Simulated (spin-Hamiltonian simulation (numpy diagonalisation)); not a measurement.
# Magnetic moment of Ni²⁺ against temperature and field

Computed from a spin Hamiltonian for Ni²⁺ in a powder, as isolated centres without exchange between them. Spin S = 1; g = 2.1897, 2.1665 and 2.2055 along x, y and z; D = 44500 MHz; E = 5150 MHz. χ is taken as moment over field at 0.1 T.

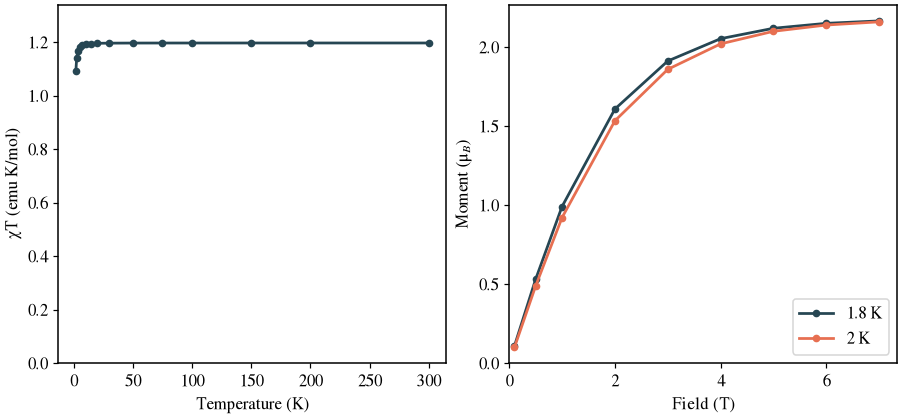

At 300 K χT is 1.196 emu K/mol, an effective moment of 3.09 μ_B. Free spins with S = 1 and these g values give the same: N_A μ_B² g² S(S + 1)/3k_B = 1.197. On cooling to 1.8 K it falls by 8.9 %. Saturation in the field of 0.1 T would account for 0.1 %; the rest comes from the zero-field splitting, which leaves mainly its lowest levels filled. At 1.8 K and 7 T the moment is 2.17 μ_B, close to the saturation value g S = 2.19 μ_B.
